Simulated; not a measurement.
**Single-point calculation, with input and output: SiN₂**

SiN₂ (Cmc2₁, 6 atoms in the cell), computed with DFT PBE, scalar-relativistic, plane waves, PAW, no spin polarisation.

The structure was made by swapping elements on the sites of another compound; it need not be a known phase. It belongs to a series of runs on one base structure; here: the structure that the rattled 2H molybdenite type (P6_3/mmc, No. 194) fell into. Figures and captions count atoms from 1; the log counts them from 0 in places.

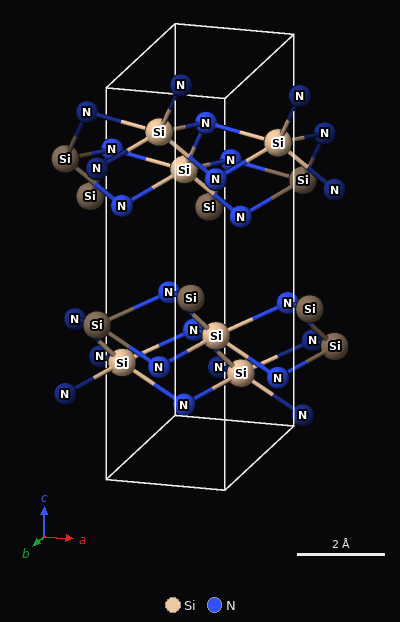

**Figure 1.** The structure (ball-and-stick view of the cell 2 times as large as that of the calculation, set on its symmetry axes, seen at an oblique angle; neighbours outside the cell are drawn fainter).

## The input
```yaml
crystal:
  lattice:
    - [1.4386873418, -2.6883752669, 0.0]
    - [1.4386873418, 2.6883752669, 0.0]
    - [0.0, 0.0, 9.4669542205]
  atoms:
    - { symbol: Si, position: [0.769422287, 0.230577713, 0.2390769333] }
    - { symbol: Si, position: [0.230577713, 0.769422287, 0.7390769333] }
    - { symbol: "N", position: [0.9129665606, 0.0870334394, 0.6715380312] }
    - { symbol: "N", position: [0.0870334394, 0.9129665606, 0.1715380312] }
    - { symbol: "N", position: [0.7699329538, 0.2300670462, 0.8390220415] }
    - { symbol: "N", position: [0.2300670462, 0.7699329538, 0.3390220415] }
basis:
  ecutwfc: 420
kpoints:
  mp_grid: { grid: [8, 8, 2] }
hamiltonian:
  xc: pbe
scf:
  occupations: { method: gaussian, width: 0.1 }
  lower_state_search: "off"
output:
  forces: true
  stress: true
  eigenvalues: true
```

Machine: 1 thread of Intel Xeon (Sapphire Rapids), 176 GiB of memory available, shared host.

Launched with:
```bash
dft run input.yaml --threads 1 --pin off --max-ram 2560MiB --backend cpu --events-out ev --progress --plain --runs-dir out
```

## Output
```
Engine: dft, x86_64-unknown-linux-gnu
Pseudopotentials: kind: paw
Pseudopotential: Si, paw, valence charge 4, recommended cutoff 420 eV (normal), Si.paw
Pseudopotential: N, paw, valence charge 5, recommended cutoff 420 eV (normal), N.paw
Functional definition: PBE
  parameter kappa = 0.804
  parameter beta = 0.06672455060314922
  exchange = pbe_x(kappa = kappa, mu = beta*pi^2/3)
  correlation = pbe_c(beta = beta)
Crystal: 6 atoms, lattice volume = 73.231 Å³
Basis set: ecut = 420 eV, 1415 PW (Γ), exchange–correlation on 48×48×128 points (8 copies of the dense FFT grid, shifted against one another)
Bands: 20, of which v1, the nominal top of the filled ones, is band 14 counted from 1 (13 counted from 0)
Symmetry: 4 space group operations
Space group: Cmc21 (ITA 36), of the structure as read, at distance tolerance 4.2e-5 Å
k-points: 42 of 128
Non-local potential: Si, projectors of the file, l = 0: 2, l = 1: 2, l = 2: 2
Non-local potential: N, projectors of the file, l = 0: 2, l = 1: 2, l = 2: 1
PAW form: soft (Blöchl's): semilocal exchange-correlation on the pseudo side does not see the compensation charge
PAW one-centre angular grid: Si, 110 points (default); XC on 64 Gauss nodes
PAW one-centre angular grid: N, 110 points (default); XC on 64 Gauss nodes
Initial density: superposition of atomic densities (neutral atoms: chi_scale 0, normalization atom), corrected by the library's trained network
Initial wavefunctions: pseudopotential atomic-orbital guess
Functional: x = pbe(κ = 0.804, μ = 0.2195149727645171), c = pbe(β = 0.06672455060314922)
SCF iter   1: F=—  HF=-2806.031134 eV  |F-HF|=—  |Δ(HF+E_count)|=         —  Δρ=1.17e-2  dr2=7.62e-2  ethr=1.77e-3  ⟨swp⟩=6.1  Hψ=4914  notcnv=0
preconditioner: auto → none  [insulator: Δε(μ)=2.711 eV  Ē_g=12.962 eV  σ=0.100 eV  W_gap=1.00  n_scr=6 (ndim 8)  ℏωp=23.0 eV  f_vac=0.100  D(μ)=0.00/eV (n_scr^D=0)  ε∞_Penn≈4.1]
SCF iter   2: F=—  HF=-2806.032561 eV  |F-HF|=—  |Δ(HF+E_count)|=   1.43e-3  Δρ=1.01e-2  dr2=7.89e-2  ethr=2.72e-4  ⟨swp⟩=2.5  Hψ=1805  notcnv=0  defer=80
SCF iter   3: F=—  HF=-2806.019524 eV  |F-HF|=—  |Δ(HF+E_count)|=   1.30e-2  Δρ=4.24e-3  dr2=7.53e-3  ethr=2.72e-4  ⟨swp⟩=2.2  Hψ=1184  notcnv=0  defer=80
SCF iter   4: F=—  HF=-2806.019166 eV  |F-HF|=—  |Δ(HF+E_count)|=   3.58e-4  Δρ=1.25e-3  dr2=4.25e-4  ethr=2.69e-5  ⟨swp⟩=2.6  Hψ=1287  notcnv=0
automatic band count: iteration 4 solves 18 bands in place of 20: the levels show a gap, and the empty bands left out lie too high to hold charge; the band table lists the bands solved (type scf.n_extra_bands for more)
SCF iter   5: F=—  HF=-2806.019316 eV  |F-HF|=—  |Δ(HF+E_count)|=   1.50e-4  Δρ=3.22e-4  dr2=2.66e-5  ethr=1.52e-6  ⟨swp⟩=2.6  Hψ=1393  notcnv=0
SCF iter   6: F=—  HF=-2806.019253 eV  |F-HF|=—  |Δ(HF+E_count)|=   6.29e-5  Δρ=5.27e-5  dr2=1.61e-6  ethr=9.51e-8  ⟨swp⟩=2.0  Hψ=1161  notcnv=0
SCF iter   7: F=-2806.019253 eV  HF=-2806.019253 eV  |F-HF|=5.73e-8  |Δ(HF+E_count)|=   5.07e-7  Δρ=1.47e-5  dr2=8.51e-8  ethr=3.57e-10  ⟨swp⟩=4.9  Hψ=4298  notcnv=0
SCF 1 converged in 7 iterations: F = -2806.019253 eV  dr2 = 8.51e-8
  greatest PAW one-centre occupation: 0.823 electrons in one spin orbital (limit 2), on the N atom at site 5 (counted from 0), in its partial waves of l = 0
```

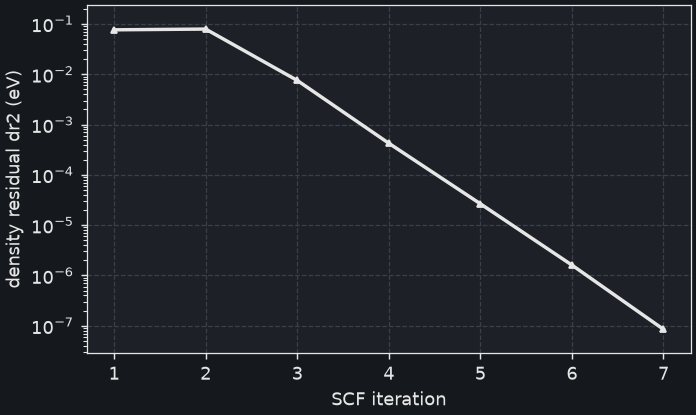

**Figure 2.** Convergence of the self-consistent field: density residual dr2 against the SCF iteration. The residual falls almost steadily, with no more than small rises.

```
SCF converged after 7 iterations
Free energy (F): -2806.019253 eV
Harris-Foulkes:  -2806.019253 eV  (|F-HF|=5.73e-8)
Internal energy: -2806.019253 eV  (E = F + TS)
E sigma→0 (E₀):  -2806.019253 eV
Fermi energy:    5.922825 eV
--- Per-component energies (eV) ---
  E_band       = -60.933145
  E_kinetic    = 612.537873
  E_local      = -1348.826011  (includes V_loc(G=0)·N_el)
  E_nonlocal   = 231.768439
  E_hartree    = 462.753941
  E_xc         = -352.583959
  E_vxc        = -401.502790  (∫ρ·V_xc dr)
  E_paw        = -1533.680973  (= ΣΔE_a)
  E_vpaw       = -80.420033  (= ΣTr[D̂ρ^β])
  E_aug_tail   = 0.000385  (compensation charges beyond the density's cutoff)
  E_ewald      = -877.988948
  E_smearing   = -0.000000  (= −TS)
  E_closure    = -0.000000  (closes the sum)
  Σ components = -2806.019253   (vs F -2806.019253, Δ=0.00e0)
--- Forces (eV/Å), atoms counted from 1 ---
  atom   1  Si     0.00000000    -0.53032229    -0.28987571
  atom   2  Si     0.00000000     0.53032229    -0.28987571
  atom   3  N      0.00000000    -0.45944879     0.11096109
  atom   4  N      0.00000000     0.45944879     0.11096109
  atom   5  N      0.00000000    -0.07305718     0.17887664
  atom   6  N      0.00000000     0.07305718     0.17887664
  max |Σ_I F_I| component: 7.60e-5 eV/Å
--- Stress (GPa, compression-positive) ---
        1.705739       0.000000       0.000000
        0.000000      -1.475241       0.000000
        0.000000       0.000000       0.290046
  P = ⅓ Tr σ = 0.1735 GPa (1.735 kbar)
--- Band table (eV; the first three rows and the last of 42) ---
  k-point 0: bands = ["-14.4440", "-14.4079", "-7.7495", "-7.5155", "0.1894", "0.6993", "1.1730", "1.1850", "1.6006", "1.9389", "3.8681", "3.9103", "4.2526", "4.2742", "7.4411", "8.6664", "9.2269", "9.2926"]
  k-point 1: bands = ["-14.4261", "-14.4261", "-7.6349", "-7.6349", "0.4640", "0.4640", "1.1790", "1.1790", "1.7276", "1.7276", "3.8915", "3.8915", "4.2635", "4.2635", "8.0301", "8.0301", "9.2952", "9.2952"]
  k-point 2: bands = ["-14.2255", "-14.1905", "-7.6081", "-7.3892", "-0.3779", "-0.2208", "0.7146", "0.8892", "1.3724", "1.8675", "3.5860", "3.6135", "4.2457", "4.2779", "7.4835", "8.6629", "10.1110", "10.2695"]
  k-point 41: bands = ["-12.7137", "-12.7137", "-8.1053", "-8.1053", "-2.7685", "-2.7685", "0.0288", "0.0288", "0.3522", "0.3522", "3.5939", "3.5939", "4.3342", "4.3342", "7.7952", "7.7952", "9.1328", "9.1328"]
```

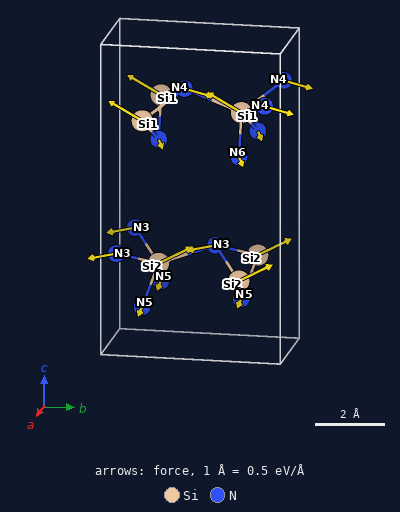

**Figure 3.** Forces on the atoms as yellow arrows (ball-and-stick view of the cell 2 times as large as that of the calculation, set on its symmetry axes, seen slightly off an axis; atoms are numbered from 1 in the order of the input). The largest act on Si1, Si2 (0.60 eV/Å); N3, N4 (0.47 eV/Å); N5, N6 (0.19 eV/Å). The geometry is not a stationary point of this energy.

## Key numbers

- outcome: converged
- space group (tolerance 0.01 Å): Cmc2₁ (36)
- electrons treated: 28
- free energy: −2806.0193 eV
- Fermi energy: 5.923 eV
- gap on the k-point mesh: 2.71 eV
- pressure: 0.17 GPa
- largest force (length of the vector): 0.604 eV/Å
- wall time: 4.2 s
- peak memory: 0.39 GiB
